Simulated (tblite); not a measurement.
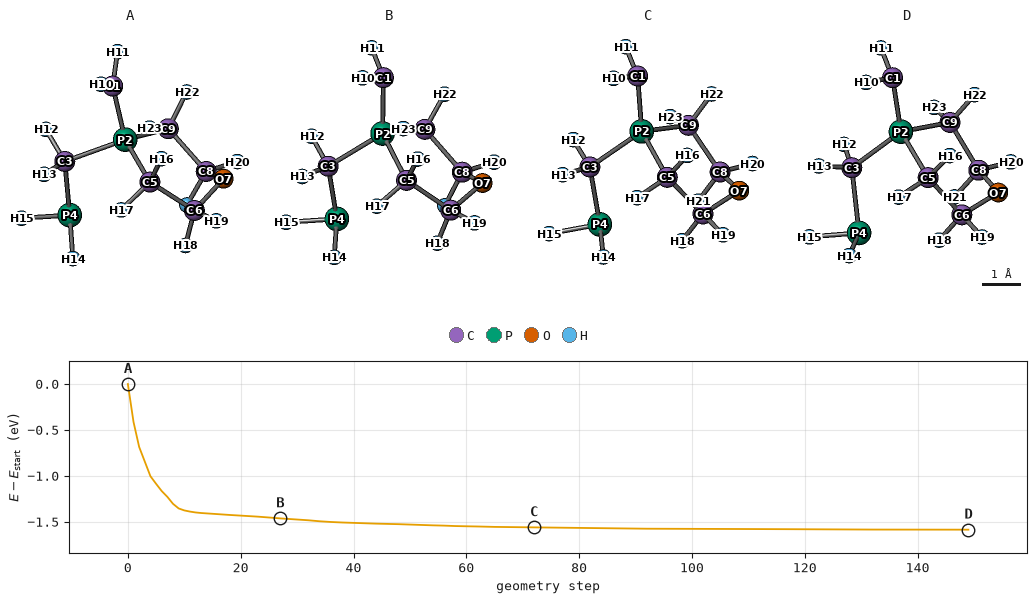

Frames of a relaxation of C$_{6}$H$_{14}$OP$_{2}$, marked on the history of the run. A ball-and-stick model, seen at a tilt.

Computed with GFN2-xTB geometry optimisation, gas phase in tblite 0.8.0. 

Question: What happens along the run?

Answer: After 149 geometry steps the energy has fallen by 1.584 eV. The atom that moves furthest after the best rigid fit is H12 (0.98 Å). Largest moves by element: H 0.98 Å, P 0.66 Å, O 0.47 Å, C 0.40 Å. Some distances before and after: P4–H14 1.474 → 1.394 Å, P2–C3 1.818 → 1.895 Å, P4–H15 1.465 → 1.395 Å, C1–P2 1.645 → 1.699 Å. Among the angles between lasting bonds that change: C1–P2–C3 103.6° → 126.6°, H14–P4–H15 106.6° → 91.5°, P2–C3–P4 112.4° → 124.9°. Among other motions, torsion angles change about P2–C3 by about 30°, P2–C5 by about 25°, P2–C9 by about 20°. From step 0 to 27: C1 moves most (0.45 Å), energy −1.461 eV. From step 27 to 72: H19 moves most (0.47 Å), energy −0.098 eV. From step 72 to 149: H14 moves most (0.58 Å), energy −0.025 eV.

| step | E − E(0), eV |
| --- | --- |
| 0 | 0.0000 |
| 1 | -0.4120 |
| 2 | -0.6840 |
| 3 | -0.8448 |
| 4 | -1.0027 |
| 5 | -1.0851 |
| 6 | -1.1641 |
| 7 | -1.2271 |
| 8 | -1.3029 |
| 9 | -1.3530 |
| 10 | -1.3747 |
| 17 | -1.4198 |
| 25 | -1.4517 |
| 32 | -1.4820 |
| 39 | -1.5083 |
| 47 | -1.5226 |
| 54 | -1.5370 |
| 61 | -1.5482 |
| 69 | -1.5575 |
| 76 | -1.5629 |
| 83 | -1.5684 |
| 90 | -1.5731 |
| 98 | -1.5751 |
| 105 | -1.5765 |
| 112 | -1.5774 |
| 120 | -1.5805 |
| 127 | -1.5825 |
| 134 | -1.5832 |
| 142 | -1.5839 |
| 149 | -1.5842 |
